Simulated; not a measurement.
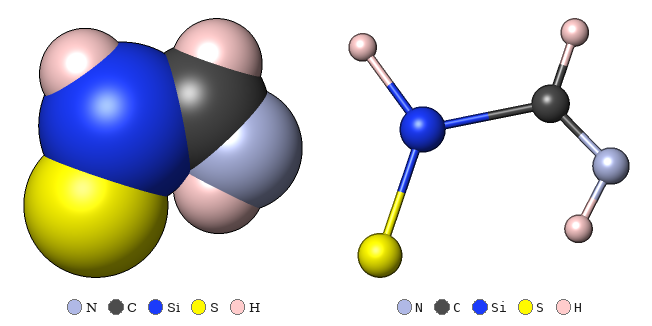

(Drawn from a calculation with the program.)

The same structure drawn twice, from different directions.

What does the picture show?

Formula CH₃NSSi. The point group is Cs. All atoms lie on one plane. Coordination: 1 N bent; 1 C trigonal planar; 1 Si trigonal planar.

Run time: the run behind this (7 atoms in its input) needed 22 s of wall time on 2 threads of Arm Neoverse V1. The host was shared with other jobs. The program was a development build.
